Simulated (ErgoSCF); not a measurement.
# UB3P86/STO-3G run of C8H18 (2-methylheptane)

Aim: the energy change on altering one bond length of C8H18 (2-methylheptane) at UB3P86/STO-3G, from 2 runs. 

Program for the calculation: ErgoSCF 3.8.

6 further runs of the same task are left out: 5 that didn't finish, 1 set aside as unsound or not needed.

**1. The molecule**

The species is C8H18 (26 atoms), meant as a singlet with charge 0. SMILES: `CCCCCC(C)C`. Geometry: relaxed at PBE0-D4/def2-TZVP. This is one conformer, not always the lowest.

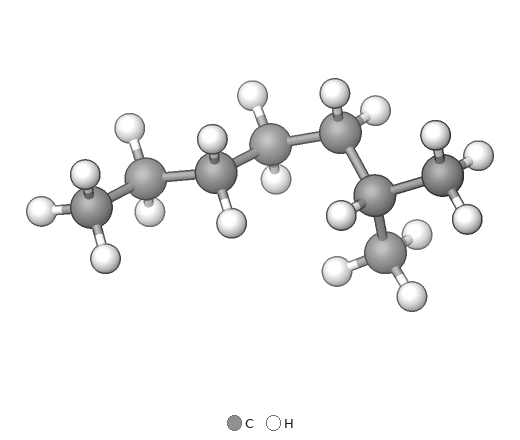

The structure, seen from a chosen angle (carbon grey, hydrogen white).

**2. A single-point energy at UB3P86/STO-3G**

Contents of input.ego:

```
# single point, C8H18
set_nthreads(1)
molecule_inline Angstrom
C  -1.363600 -2.913900 -1.962400
C  -1.493600 -1.411000 -1.786700
C  -0.818500 -0.898000 -0.525400
C  -0.939200 0.607400 -0.353300
C  -0.365400 1.140500 0.953000
C  1.120100 0.875000 1.191500
C  1.991500 1.451300 0.085100
C  1.537900 1.428000 2.546200
H  -1.812800 -3.448800 -1.120700
H  -1.856000 -3.257800 -2.874900
H  -0.313300 -3.214100 -2.018300
H  -2.553600 -1.132000 -1.766800
H  -1.064400 -0.900000 -2.656600
H  -1.253000 -1.399900 0.349000
H  0.237900 -1.190300 -0.544900
H  -0.462800 1.107500 -1.204300
H  -1.998600 0.884400 -0.404900
H  -0.532400 2.224300 0.999600
H  -0.931700 0.711800 1.789200
H  1.274800 -0.211000 1.214100
H  1.772300 1.003700 -0.886900
H  1.838600 2.532100 -0.004000
H  3.051100 1.283000 0.294200
H  2.587300 1.209300 2.759900
H  1.412700 2.515400 2.575600
H  0.934500 1.003100 3.352900
EOF
scf.force_unrestricted = 1
tmpdir = "."
scf.starting_guess_disturbance = 0.05
scf.output_mulliken_pop = 1
XC.type = "Turbo"
basis = "STO-3G"
charge = 0
scf.max_number_of_iterations = 80
run "B3P86-G"
```

The basis set STO-3G is read from a file made from the Basis Set Exchange's data (not shown).

On the command line:

```sh
ergo input.ego
```

Standard output:

```text
[...]
INDF Weighted mixed functional:
[...]
INSC Energy   1 =       -242.92561623569
[...]
INDE PURIFICATION CONVERGED after 22 iterations
[...]
INDE PURIFICATION CONVERGED after 22 iterations
[...]
INDE PURIFICATION CONVERGED after 18 iterations
[...]
INDE E(LUMO) - E(HOMO) <=          0.67734692450 =         18.43154887308 eV
[...]
INSC Energy  13 =       -313.21511115147  ( diff     -0.000000000004093 )
[...]
RESC CONVERGED after  13 iterations.
RESC FINAL ENERGY:       -313.21511115147
RESC FINAL <S2> =          0.00000000000
[...]
INSC SCF: dipole_moment_x [atomic units] =      -0.01229468
INSC SCF: dipole_moment_y [atomic units] =       0.00158309
INSC SCF: dipole_moment_z [atomic units] =       0.00330344
[...]
```

Run time: 42 s. Hardware: 1 thread of Intel Xeon Platinum 8488C (Sapphire Rapids), shared host; peak memory 0.26 GiB.

**3. The distorted shape**

Contents of input.ego:

```
set_nthreads("env")
molecule_inline Angstrom
C     -1.357343    -2.968243    -1.963869
C     -1.487343    -1.465343    -1.788169
C     -0.812243    -0.952343    -0.526869
C     -0.932943     0.553057    -0.354769
C     -0.359143     1.086157     0.951531
C      1.126357     0.820657     1.190031
C      1.997757     1.396957     0.083631
C      1.544157     1.373657     2.544731
H     -1.806543    -3.503143    -1.122169
H     -1.849743    -3.312143    -2.876369
H     -0.307043    -3.268443    -2.019769
H     -2.547343    -1.186343    -1.768269
H     -1.058143    -0.954343    -2.658069
H     -1.246743    -1.454243     0.347531
H      0.244157    -1.244643    -0.546369
H     -0.456543     1.053157    -1.205769
H     -1.992343     0.830057    -0.406369
H     -0.526143     2.169957     0.998131
H     -0.925443     0.657457     1.787731
H      1.281057    -0.265343     1.212631
H      1.778557     0.949357    -0.888369
H      1.844857     2.477757    -0.005469
H      3.057357     1.228657     0.292731
H      2.593557     1.154957     2.758431
H      1.412700     2.515400     2.575600
H      0.940757     0.948757     3.351431
EOF
XC.type = "Turbo"
scf.output_mulliken_pop = 1
scf.force_unrestricted = 1
tmpdir = "."
basis = "STO-3G"
scf.max_number_of_iterations = 80
scf.starting_guess_disturbance = 0.05
run "B3P86-G"
```

The basis set STO-3G is read from a file made from the Basis Set Exchange's data (not shown).

On the command line:

```sh
ergo input.ego
```

Standard output:

```text
[...]
INDF Weighted mixed functional:
[...]
INSC Energy   1 =       -242.89150432333
[...]
INDE PURIFICATION CONVERGED after 22 iterations
[...]
INDE PURIFICATION CONVERGED after 23 iterations
[...]
INDE PURIFICATION CONVERGED after 18 iterations
[...]
INDE E(LUMO) - E(HOMO) <=          0.67599548992 =         18.39477446455 eV
[...]
INSC Energy  13 =       -313.21336208392  ( diff     -0.000000000004547 )
[...]
RESC CONVERGED after  13 iterations.
RESC FINAL ENERGY:       -313.21336208392
RESC FINAL <S2> =          0.00000000000
[...]
INSC SCF: dipole_moment_x [atomic units] =      -0.01230650
INSC SCF: dipole_moment_y [atomic units] =      -0.00513526
INSC SCF: dipole_moment_z [atomic units] =       0.00114279
[...]
```

Wall time 44 s (1 thread of Intel Xeon Platinum 8488C (Sapphire Rapids), shared host); peak memory 0.27 GiB.

**4. Results**

At UB3P86/STO-3G:

| quantity | value |
| --- | --- |
| first shape: total energy | -313.21511 Eh |
| first shape: dipole moment | 0.03 D |
| distorted shape: total energy | -313.21336 Eh |
| distorted shape: dipole moment | 0.03 D |
| energy change with the C8–H25 bond stretched from 1.095 to 1.150 Å | 0.048 eV |

With the C8–H25 bond stretched from 1.095 to 1.150 Å the energy rises by 0.05 eV (4.6 kJ/mol). The first shape isn't relaxed at this level, so the change isn't measured from a minimum. The minimal basis adds a large error of its own.
